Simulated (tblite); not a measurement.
# C2HClF2Ti (SMILES C#[C][Ti]([F])([F])[Cl]) at 3 levels

Aim: a comparison of 3 runs (GFN2-xTB, GFN1-xTB, IPEA1-xTB) of C2HClF2Ti. 

The calculation is run with tblite 0.8.0.

5 further runs of the same task are left out: 5 set aside as unsound or not needed.

## 1. Starting point

The species is C2HClF2Ti (7 atoms), meant as a singlet with charge 0. SMILES: `C#[C][Ti]([F])([F])[Cl]`. One bond was lengthened or shortened from a relaxed shape.

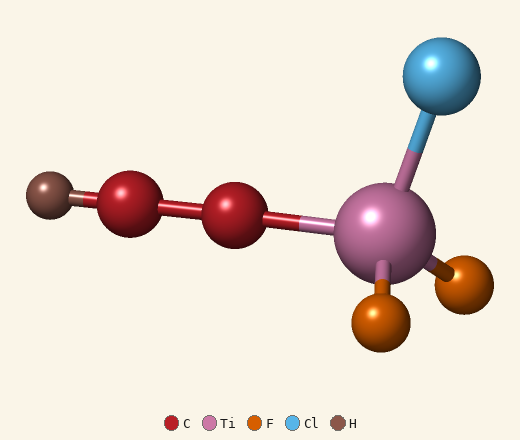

Viewed from a chosen angle; carbon red, titanium pink, fluorine orange, chlorine blue, hydrogen brown.

## 2. Energy and gradient at GFN2-xTB (run 1)

Input file xtb_job.py:

```python
import json
import numpy as np
from ase import Atoms
from ase.units import Bohr
from tblite.ase import TBLite
from ase.units import Hartree
from ase.units import Debye

system = Atoms(["C", "C", "Ti", "F", "F", "Cl", "H"], positions=Bohr * np.array([
    [2.619965, -3.282978, 1.131572],
    [1.033491, -1.309013, 0.391362],
    [-1.236826, 1.501198, -0.722631],
    [-3.963512, 0.189540, -1.989315],
    [0.342229, 3.271305, -2.988602],
    [-2.098541, 3.777940, 2.585145],
    [3.832792, -4.791735, 1.699246],
]))
start = system.get_positions()

system.calc = TBLite(method="GFN2-xTB", charge=0, accuracy=0.1, verbosity=0)
print(f"Energy: {system.get_potential_energy() / Hartree:.6f} Eh")
print(f"Dipole: {np.linalg.norm(system.get_dipole_moment()) / Debye:.4f} D")
for a, q in zip(system, system.get_charges()):
    print(f"{a.symbol}{a.index + 1} {q:+.4f}")
print("Forces (eV/angstrom):")
for a, F in zip(system, system.get_forces()):
    print(f"{a.symbol:<2} {F[0]:11.6f} {F[1]:11.6f} {F[2]:11.6f}")
json.dump(dict(energy=system.get_potential_energy(), forces=system.get_forces().tolist(), dipole=system.get_dipole_moment().tolist(), charges=system.get_charges().tolist(),
               symbols=system.get_chemical_symbols(), start=start.tolist(), final=system.positions.tolist()), open("results.json", "w"))
```

On the command line:

```
$ python xtb_job.py
```

Standard output:

```text
Energy: -20.547144 Eh
Dipole: 1.9285 D
C1 -0.0533
C2 -0.1668
Ti3 +1.1267
F4 -0.3774
F5 -0.3774
Cl6 -0.2692
H7 +0.1173
Forces (eV/angstrom):
C    -6.447438    8.014053   -3.033706
C     6.526882   -8.100720    3.107271
Ti    0.057344   -0.110963   -0.103790
F     0.250606    0.186511    0.294301
F    -0.153649   -0.102979    0.389036
Cl    0.094204   -0.296178   -0.507337
H    -0.327950    0.410276   -0.145774
```

It took 0.35 s on 1 thread of Intel Xeon at 2.70GHz, shared host.

## 3. Energy and forces at GFN1-xTB (run 2)

Input file script.py:

```python
import json
import numpy as np
from tblite.interface import Calculator

symbols = ["C", "C", "Ti", "F", "F", "Cl", "H"]
numbers = np.array([6, 6, 22, 9, 9, 17, 1])
positions = np.array([
    [1.386426, -1.737277, 0.598802],
    [0.546900, -0.692700, 0.207100],
    [-0.654500, 0.794400, -0.382400],
    [-2.097400, 0.100300, -1.052700],
    [0.181100, 1.731100, -1.581500],
    [-1.110500, 1.999200, 1.368000],
    [2.028226, -2.535677, 0.899202],
]) / 0.52917721

calc = Calculator("GFN1-xTB", numbers, positions, charge=0, uhf=0)
calc.set("verbosity", 0)
calc.set("accuracy", 0.1)
wfn = calc.singlepoint()

print(f"Energy: {wfn.get('energy') * 27.211386:.8f} eV")
eps = np.atleast_2d(wfn.get("orbital-energies")) * 27.211386
occ = np.atleast_2d(wfn.get("orbital-occupations"))
filled = occ.sum(axis=0) if eps.shape[0] == 1 else occ[0]
homo = np.nonzero(filled > 0.5)[0].max()
print("  MO   occupation   energy/eV")
for i in range(max(0, homo - 4), min(eps.shape[1], homo + 5)):
    print(f"{i + 1:4d} {filled[i]:10.4f} {eps[0, i]:12.4f}")
mu = wfn.get("dipole") * 2.541746
print(f"Dipole moment: {np.linalg.norm(mu):.4f} D, components " + " ".join(f"{c:.4f}" for c in mu))
q = wfn.get("charges")
g = wfn.get("gradient")
print("atom     charge      dE/dx        dE/dy        dE/dz   (Eh/bohr)")
for i, s in enumerate(symbols):
    print(f"{s:<2}{i + 1:<3} {q[i]:9.4f} {g[i, 0]:12.7f} {g[i, 1]:12.7f} {g[i, 2]:12.7f}")
print(f"gradient norm {np.linalg.norm(g):.6f} Eh/bohr")
out = {k: np.asarray(wfn.get(k)).tolist() for k in ("energy", "gradient", "charges", "dipole", "orbital-energies", "orbital-occupations")}
out.update(symbols=symbols, positions=(positions * 0.529177210903).tolist())
json.dump(out, open("results.json", "w"))
```

On the command line:

```
$ python script.py
```

Standard output:

```text
Energy: -560.63091755 eV
  MO   occupation   energy/eV
  13     2.0000     -13.7454
  14     2.0000     -13.6516
  15     2.0000     -13.4566
  16     2.0000     -12.7752
  17     2.0000     -12.7645
  18     0.0000     -10.4921
  19     0.0000     -10.4499
  20     0.0000      -9.7792
  21     0.0000      -9.5563
Dipole moment: 2.2398 D, components 1.3228 -1.5421 0.9428
atom     charge      dE/dx        dE/dy        dE/dz   (Eh/bohr)
C 1      0.0047    0.1272768   -0.1582929    0.0596031
C 2     -0.1319   -0.1241404    0.1549143   -0.0564829
Ti3      0.9036   -0.0012485    0.0051044    0.0105012
F 4     -0.3466   -0.0167189   -0.0101193   -0.0088603
F 5     -0.3466    0.0112701    0.0099178   -0.0153704
Cl6     -0.1653   -0.0002812    0.0033247    0.0090361
H 7      0.0820    0.0038420   -0.0048490    0.0015732
gradient norm 0.297660 Eh/bohr
```

It took 0.31 s on 1 thread of Intel Xeon at 2.70GHz, shared host.

## 4. Energy and gradient at IPEA1-xTB (run 3)

Input file run.py:

```python
"""IPEA1-xTB energy and gradient"""
import json
import numpy as np
from tblite.interface import Calculator

symbols = ["C", "C", "Ti", "F", "F", "Cl", "H"]
numbers = np.array([6, 6, 22, 9, 9, 17, 1])
positions = np.array([  # bohr
    [2.619965, -3.282978, 1.131572],
    [1.033491, -1.309013, 0.391362],
    [-1.236826, 1.501198, -0.722631],
    [-3.963512, 0.189540, -1.989315],
    [0.342229, 3.271305, -2.988602],
    [-2.098541, 3.777940, 2.585145],
    [3.832792, -4.791735, 1.699246],
])

tb = Calculator("IPEA1-xTB", numbers, positions, charge=0, uhf=0)
tb.set("verbosity", 0)
tb.set("accuracy", 0.1)
tb.add("spin-polarization", 1.0)
wfn = tb.singlepoint()

print(f"Total energy: {wfn.get('energy') * 627.5095:.8f} kcal/mol")
eps = np.atleast_2d(wfn.get("orbital-energies")) * 27.211386
occ = np.atleast_2d(wfn.get("orbital-occupations"))
filled = occ.sum(axis=0) if eps.shape[0] == 1 else occ[0]
homo = np.nonzero(filled > 0.5)[0].max()
print(f"HOMO {eps[0, homo]:.4f} eV")
if homo + 1 < eps.shape[1]:
    print(f"LUMO {eps[0, homo + 1]:.4f} eV, gap {eps[0, homo + 1] - eps[0, homo]:.4f} eV")
mu = wfn.get("dipole") * 2.541746
print(f"Dipole moment: {np.linalg.norm(mu):.4f} D, components " + " ".join(f"{c:.4f}" for c in mu))
q = wfn.get("charges")
g = wfn.get("gradient")
print("atom     charge      dE/dx        dE/dy        dE/dz   (Eh/bohr)")
for i, s in enumerate(symbols):
    print(f"{s:<2}{i + 1:<3} {q[i]:9.4f} {g[i, 0]:12.7f} {g[i, 1]:12.7f} {g[i, 2]:12.7f}")
print(f"gradient norm {np.linalg.norm(g):.6f} Eh/bohr")
out = {k: np.asarray(wfn.get(k)).tolist() for k in ("energy", "gradient", "charges", "dipole", "orbital-energies", "orbital-occupations")}
out.update(symbols=symbols, positions=(positions * 0.529177210903).tolist())
json.dump(out, open("results.json", "w"))
```

On the command line:

```
$ python run.py
```

Standard output:

```text
Total energy: -13591.53630092 kcal/mol
HOMO -12.8254 eV
LUMO -9.0757 eV, gap 3.7496 eV
Dipole moment: 3.1567 D, components 1.8978 -2.4184 0.7174
atom     charge      dE/dx        dE/dy        dE/dz   (Eh/bohr)
C 1     -0.0073    0.1452147   -0.1803250    0.0688652
C 2     -0.0496   -0.1410837    0.1756716   -0.0654007
Ti3      0.5997   -0.0063695    0.0051946   -0.0112700
F 4     -0.2741   -0.0107930   -0.0096889   -0.0061654
F 5     -0.2741    0.0100332    0.0052226   -0.0110136
Cl6     -0.1162   -0.0024429    0.0108008    0.0227731
H 7      0.1217    0.0054413   -0.0068757    0.0022114
gradient norm 0.338828 Eh/bohr
```

It took 0.37 s on 1 thread of Intel Xeon at 2.70GHz, shared host.

## 5. Overview of the runs

```tsv
run	level	spin polarization	energy (Eh)	dipole moment (D)	largest force (eV/Å)	wall time
1	GFN2-xTB	–	-20.547144	1.93	10.857	0.35 s
2	GFN1-xTB	–	-20.602806	2.24	10.885	0.31 s
3	IPEA1-xTB	1	-21.659491	3.16	12.421	0.37 s
```

## 6. Outcome

| quantity | value |
| --- | --- |
| run 3: total energy | -21.65949 Eh |
| run 3: dipole moment | 3.16 D |
| run 3: HOMO energy | -12.83 eV |
| run 3: LUMO energy | -9.08 eV |
| run 3: HOMO–LUMO gap | 3.75 eV |
| run 3: largest force on an atom | 12.421 eV/Å |

What this shows: The dipole moment (its size) runs from 1.93 D (GFN2-xTB) to 3.16 D (IPEA1-xTB). Force-field and semi-empirical energies have zeros of their own, so their totals don't compare. All runs together took 1 s, the longest 0.37 s.
